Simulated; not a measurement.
# Lattice dynamics of SrHfO3 (model cell, started as cubic perovskite with Hf in the octahedra), part 2 of 2

The cell of SrHfO3 (model cell, started as cubic perovskite with Hf in the octahedra) is at rest. What are its phonons? After the zone centre comes a 4×4×4 q mesh on a 8×8×8 k mesh.

DFT PBEsol, scalar-relativistic, plane waves, PAW; PAW set soft_1.

So far. Step 2 (Linear response at the zone centre): Before it was imposed, the acoustic sum rule was missed by 8.5e-5 eV/Å² and the charge sum rule by 5.0e-5 e. Small misses are needed for a sound result but don't prove that mesh and cutoff are converged. The lowest optical mode is imaginary, 58.7i cm⁻¹, so the energy falls along it.

The structure was built from a prototype and need not be the compound's stable phase.

## (3) Response at finite wavevector

Stability and thermal properties need the whole zone. Linear response on a 4×4×4 q mesh gives force constants as far as a supercell of that size would, and the tensors from the zone-centre run are typed in so that the long-range dipole term is interpolated apart.

File input.yaml:

```yaml
crystal:
  lattice:
    - [4.1062838629, 0.0, 0.0]
    - [0.0, 4.1062838629, 0.0]
    - [0.0, 0.0, 4.1062838629]
  atoms:
    - { symbol: Sr, position: [0.0, 0.0, 0.0] }
    - { symbol: Hf, position: [0.5, 0.5, 0.5] }
    - { symbol: O, position: [0.5, 0.5, 0.0] }
    - { symbol: O, position: [0.5, 0.0, 0.5] }
    - { symbol: O, position: [0.0, 0.5, 0.5] }
kpoints:
  mp_grid: { grid: [8, 8, 8] }
hamiltonian:
  xc: pbesol
  pseudopotentials: { kind: paw, paw: { folder: soft_1 }, xc_functional: pbe }
scf:
  occupations: { method: fixed }
output:
  eigenvalues: true
phonons:
  method: dfpt
  qmesh: [4, 4, 4]
  temperatures: { t_max: 1000, t_step: 50 }
  qpath:
    path:
      - [[0.0, 0.0, 0.0], [0.0, 0.5, 0.0], [0.5, 0.5, 0.0], [0.0, 0.0, 0.0], [0.5, 0.5, 0.5], [0.0, 0.5, 0.0]]
      - [[0.5, 0.5, 0.5], [0.5, 0.5, 0.0]]
    npoints: 10
  non_analytic_term:
    high_frequency_dielectric_tensor: [[4.4716, 0.0, 0.0], [0.0, 4.4716, 0.0], [0.0, 0.0, 4.4716]]
    born_effective_charges:
      - { species: Sr, tensor: [[2.5895, 0.0, 0.0], [0.0, 2.5895, 0.0], [0.0, 0.0, 2.5895]] }
      - { species: Hf, tensor: [[5.7673, 0.0, 0.0], [0.0, 5.7673, 0.0], [0.0, 0.0, 5.7673]] }
      - { species: O, tensor: [[-1.8567, 0.0, 0.0], [0.0, -1.8567, 0.0], [0.0, 0.0, -4.6434]] }
      - { species: O, tensor: [[-1.8567, 0.0, 0.0], [0.0, -4.6434, 0.0], [0.0, 0.0, -1.8567]] }
      - { species: O, tensor: [[-4.6434, 0.0, 0.0], [0.0, -1.8567, 0.0], [0.0, 0.0, -1.8567]] }
    source: "zone-centre run at this cell"
```

Started as:

```sh
dft run input.yaml --threads 8 --pin off --max-ram 16384MiB --backend cpu --events-out ev --progress --plain --runs-dir out
```

Numbers of over 12 decimals in the logs are rounded to 6 here.

What it wrote:

```text
[...]
Crystal: 5 atoms, lattice volume = 69.238 Å³
Basis set: ecut = 420 eV, 1357 PW (Γ), exchange–correlation on 60×60×60 points (8 copies of the dense FFT grid, shifted against one another)
Bands: 33, of which v1, the nominal top of the filled ones, is band 27 counted from 1 (26 counted from 0)
Symmetry: 48 space group operations
k-points: 35 of 512
[...]
SCF iter   1: F=—  HF=-20784.020234 eV  |F-HF|=—  |Δ(HF+E_count)|=         —  Δρ=9.19e-2  dr2=4.77e0  ethr=3.10e-3  ⟨swp⟩=5.1  Hψ=4333  notcnv=0  defer=110
[...]
SCF iter  12: F=-20782.780491 eV  HF=-20782.780491 eV  |F-HF|=3.64e-12  |Δ(HF+E_count)|=  3.27e-11  Δρ=9.94e-8  dr2=4.26e-12  ethr=1.00e-12  ⟨swp⟩=15.6  Hψ=7935  notcnv=0
SCF 1 converged in 12 iterations: F = -20782.780491 eV  dr2 = 4.26e-12
[...]
NSCF: frozen V_eff on 35 k-points
[...]
DFPT response loops at q = (0, 0, 0) (fractional): preconditioner auto → none (the input reference at scf.mixing.eps_inf says where Resta's filter doesn't serve); β = 0.50; Broyden in place of MSR1
[...]
SCF converged after 12 iterations
Free energy (F): -20782.780491 eV
[...]
Internal energy: -20782.780491 eV  (E = F + TS)
E sigma→0 (E₀):  -20782.780491 eV
Fermi energy:    10.345011 eV
[...]
--- Band table (eV; the first three rows and the last of 35) ---
  k-point 0: bands = [... 23 lower, 9.3642, 10.1688, 10.1688, 10.1688, 14.0688, 14.0688, 14.0688, 14.9098, ... 2 higher]
  k-point 1: bands = [... 23 lower, 9.2507, 9.6536, 10.1140, 10.1140, 14.1370, 14.4582, 14.4582, 15.2569, ... 2 higher]
  k-point 2: bands = [... 23 lower, 8.8338, 9.0007, 10.0326, 10.0326, 14.3197, 15.3858, 15.3858, 15.9445, ... 2 higher]
  k-point 34: bands = [... 23 lower, 6.8128, 10.3450, 10.3450, 10.3450, 16.5496, 16.5496, 16.5496, 18.6046, ... 2 higher]
--- Phonons (Γ-DFPT): 4 representative perturbations + reference (Σ response iterations 12) ---
  ASR residual: 8.196e-5 → 0.000e0 eV/Å²; symmetrization residual: 2.238e-6 eV/Å²
  ASR residual per site (eV/Å²): 4.76e-5 2.72e-5 8.20e-5 8.20e-5 8.20e-5
[...]
--- Phonons (arbitrary-q DFPT): 10 irreducible q on the 4×4×4 mesh ---
  q = [0.0000, 0.0000, 0.0000] (star 1, of the zone-centre solve; hermiticity 2.46e-7, symmetrization 8.84e-13): -58.74 -58.74 -58.74 -0.00 0.00 0.00 120.15 120.15 120.15 179.47 179.47 179.47 587.68 587.68 587.68
  q = [0.0000, 0.0000, 0.2500] (star 6, 9 solved perturbations in 1560 linear systems a pass and spin channel, the states on 200 of 512 k-point pairs; hermiticity 2.08e-7, symmetrization 4.85e-13): -14.22 -14.22 51.58 51.58 114.11 144.64 149.16 153.07 153.07 201.88 201.88 360.90 583.82 583.82 777.64
[...]
q = [0.0000, 0.2500, -0.5000] (star 12, 15 solved perturbations on 200 of 512 k-point pairs; hermiticity 9.18e-8, symmetrization 4.68e-14): -85.77 43.05 55.93 61.66 96.89 134.42 171.40 200.84 241.11 259.02 286.45 379.30 575.87 631.05 818.37
[...]
sum rule: each row above includes the acoustic sum rule's correction from the zone centre's row sums; it moved no ω² by more than (1.18 cm⁻¹)²
  mesh force constants: q→R imaginary residual 1.28e-18; ASR residual 8.196e-5 → 0.000e0 eV/Å²; symmetrization residual 2.132e-14 eV/Å²
  interpolated dispersion: 63 rows × 15 modes
  density of states and harmonic sums: on the 16×16×16 q-mesh, interpolated from the force constants of a 4×4×4 supercell (with the dipole–dipole term of supplied tensors)
  largest difference from the sums on the solved wave vectors: F 1.00e-1 eV, S 1.35e-4 and C_V 3.45e-5 eV/K
  zero-point energy: 0.239803 eV/cell   skipped modes (ω ≤ 0): 292, of them read as no rigid motion or as one in doubt: 289 (1.660e0 modes/cell left out, lowest -175.82 cm⁻¹)   left out of the sums: 1.11e-1 of the cell's modes: C_V's classical limit lies that fraction below 3 k_B per atom; for a crystal, a wire or a layer, F and S can be off by more, and a phonons.interpolated_qmesh denser along its periods is the remedy for the sampling
```

Wall time 11 min (8 threads of Intel Xeon at 2.70GHz, shared host); peak memory 2.9 GiB.

Numbers from this step:

```
sum-rule residual before enforcement                    : 8.20e-5 eV/Å²
lowest frequency on the path                            : -175.8 cm⁻¹
highest frequency on the path or at a solved wavevector : 866.0 cm⁻¹
lowest mode on the q mesh (acoustic modes at Γ apart)   : -175.8 cm⁻¹
```

Frequencies (cm⁻¹) solved at each irreducible wavevector; negative means imaginary. Frequencies by wavevector, by row:

| q in reciprocal lattice units | star | mode 1 | mode 2 | mode 3 | mode 4 | mode 13 | mode 14 | mode 15 |
| --- | --- | --- | --- | --- | --- | --- | --- | --- |
| 0 0 0 | 1 | -58.7 | -58.7 | -58.7 | 0 | 587.7 | 587.7 | 587.7 |
| 0 0 0.25 | 6 | -14.2 | -14.2 | 51.6 | 51.6 | 583.8 | 583.8 | 777.6 |
| 0 0 -0.5 | 3 | 46.2 | 46.2 | 64.8 | 64.8 | 579.6 | 579.6 | 798.2 |
| 0 0.25 0.25 | 12 | -61 | 38.9 | 39 | 84.8 | 580 | 624.3 | 798.7 |
| 0 0.25 -0.5 | 12 | -85.8 | 43 | 55.9 | 61.7 | 575.9 | 631 | 818.4 |
| 0 -0.5 -0.5 | 3 | -163.6 | -19.4 | -19.4 | 64 | 571.8 | 649.8 | 838.4 |
| 0.25 0.25 0.25 | 8 | -70.5 | -39.1 | -39.1 | 66.4 | 620.2 | 620.2 | 817.4 |
| 0.25 0.25 -0.5 | 12 | -108.3 | -67.7 | -17.5 | 58 | 616 | 632.6 | 835.2 |
| 0.25 -0.5 -0.5 | 6 | -169.7 | -93.2 | -93.2 | 67.4 | 618.5 | 645.1 | 852 |
| -0.5 -0.5 -0.5 | 1 | -175.8 | -175.8 | -175.8 | 68.3 | 640.4 | 640.4 | 866 |

Interpolated from a 4×4×4 q mesh, with the LO-TO term (at Γ the limit along the path; where Γ stands inside the path, tables give the limit on arrival). Phonon branches along the path, in cm⁻¹:

```csv
point,branch 1,branch 2,branch 3,branch 4,branch 12,branch 13,branch 14,branch 15
Γ,-59,-59,0,0,348,588,588,752
X,46,46,65,65,372,580,580,798
M,-164,-19,-19,64,387,572,650,838
Γ,-59,-59,0,0,348,588,588,752
R,-176,-176,-176,68,366,640,640,866
X,46,46,65,65,372,580,580,798
jump to R,-176,-176,-176,68,366,640,640,866
M,-164,-19,-19,64,387,572,650,838
```

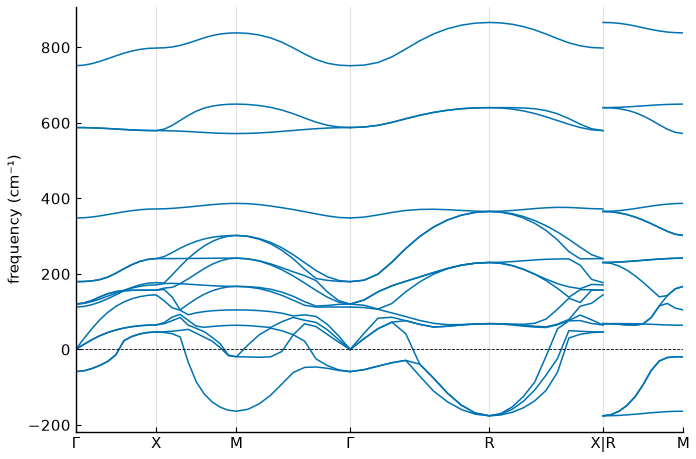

Phonon branches along the path.

The phonon density of states has structure finer than the step of the table below, so its rows give means over 50 cm⁻¹, whole bins alone (the curve runs from -175 to 865 cm⁻¹). Peaks (cm⁻¹: height): 65.0: 0.0836, 235.0: 0.0601, 375.0: 0.0644, 585.0: 0.0420, 835.0: 0.0164.

Tetrahedra on a 16×16×16 mesh, mean over bins of 10 cm-1. Interpolated from a 4×4×4 q mesh. Table of phonon density of states by wavenumber; means over each step:

```csv
wavenumber (cm⁻¹),phonon density of states (1/cm⁻¹/cell)
-150,0.00740
-100,0.00766
-50,0.0118
0,0.0121
50,0.0418
100,0.0339
150,0.0290
200,0.0274
250,0.0256
300,0.0166
350,0.0177
400,0.00878
450,0
500,0
550,0.00125
600,0.0261
650,0.0127
700,9.0e-6
750,0.00125
800,0.0107
```

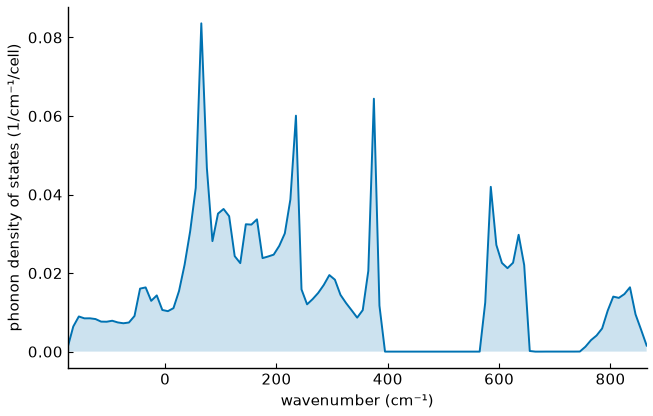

Phonon density of states, plotted against wavenumber.

The partial phonon density of states has structure finer than the step of the table below, so its rows give means over 50 cm⁻¹, whole bins alone (the curve runs from -183 to 901 cm⁻¹). Peaks (cm⁻¹: height): Hf 75.8: 0.0137, 109.9: 0.0157, 150.8: 0.0170, 232.7: 0.0199, 375.9: 0.00337; O -67.4: 0.0111, 157.6: 0.0158, 232.7: 0.0236, 375.9: 0.0366, 587.3: 0.0311, 635.0: 0.0265, 832.8: 0.0145; Sr -26.5: 0.0104, 62.2: 0.0432.

Phonopy on the run's constants, 13x13x13 mesh, Gaussian sigma 7.7 cm-1. Interpolated from a 4×4×4 q mesh. Partial phonon density of states against wavenumber; means over each step; values in 1/cm⁻¹/cell:

```
wavenumber (cm⁻¹)       Hf        O       Sr
             -150   4.4e-5  0.00725   3.4e-5
             -100   1.2e-4  0.00669   3.8e-4
              -50   1.9e-4  0.00646  0.00575
                0   2.9e-4  0.00210  0.00808
               50  0.00563  0.00717   0.0291
              100   0.0130   0.0122  0.00999
              150   0.0143   0.0132  0.00130
              200   0.0131   0.0132  0.00174
              250  0.00845   0.0153  0.00165
              300  0.00226   0.0127  0.00132
              350  0.00126   0.0162   4.8e-4
              400   6.6e-4  0.00808   1.1e-4
              450        0        0        0
              500        0        0        0
              550   5.0e-5  0.00237   1.4e-7
              600   3.7e-4   0.0246   5.3e-6
              650   4.5e-5   0.0126        0
              700        0   8.1e-7        0
              750   5.7e-5  0.00131   1.2e-5
              800   1.6e-4   0.0103   4.0e-5
              850   5.9e-5  0.00795   5.9e-6
```

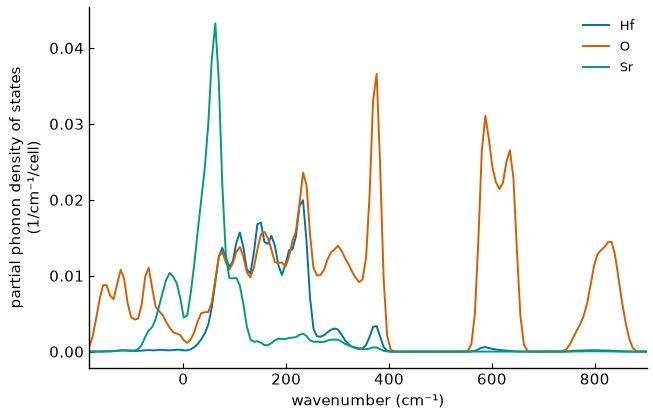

Partial phonon density of states, plotted against wavenumber.

Symmetry leaves 10 wavevectors to solve. The lowest mode among them, the acoustic zeros apart, lies at q = (-0.5, -0.5, -0.5) and is imaginary, 175.8i cm⁻¹, so the energy falls along it.

## (4) What came out

- space group (within 0.01 Å): Pm-3m
- volume per atom: 13.8 Å³
- gap on the k-mesh: 3.72 eV
- highest optical mode at the zone centre (no LO-TO term): 588 cm⁻¹
- top of the zone-centre spectrum with the field: 752 cm⁻¹
- lowest optical zone-centre mode: -58.7 cm⁻¹
- mean high-frequency dielectric constant: 4.47
- largest Born charge (third of the trace): 5.77 e
- lowest mode on the q mesh (acoustic modes at Γ apart): -176 cm⁻¹
- highest frequency on the path or at a solved wavevector: 866 cm⁻¹
- imaginary modes on the 4×4×4 q mesh: yes

In words: Modes are clearly imaginary (beyond 10i cm⁻¹) at 9 of the 10 irreducible wavevectors, most at q = (-0.5, -0.5, -0.5) (175.8i cm⁻¹), so this structure is not a minimum of the energy. Without the field, the optical modes at Γ span -59 to 588 cm⁻¹ (negative means imaginary). The highest mode in this list at Γ, 587.7 cm⁻¹, is mostly motion of O (98 % of the kinetic energy). With the macroscopic field of the longitudinal modes the top of the zone-centre spectrum lies at 752 cm⁻¹, against 588 cm⁻¹ without it. Among the real modes, the strongest infrared line is at 588 cm⁻¹. Spin-orbit coupling is left out, which can matter for the heavy elements here. The PAW files were made for PBE and serve the other functionals too. The starting cell was built on a prototype and not taken from a measurement, so the phase need not exist. These are harmonic frequencies at zero temperature: anharmonic shifts, linewidths and thermal expansion are left out.

[Logs are printed without paths, hosts, clocks, repeated set-up lines and the standing remarks that a program may print on its own settings, such as how far it seeks lower states.]

[Hosts, paths, dates, database ids (printed as entryN), source tags and the programs' standing remarks are cut or masked in the printed files.]
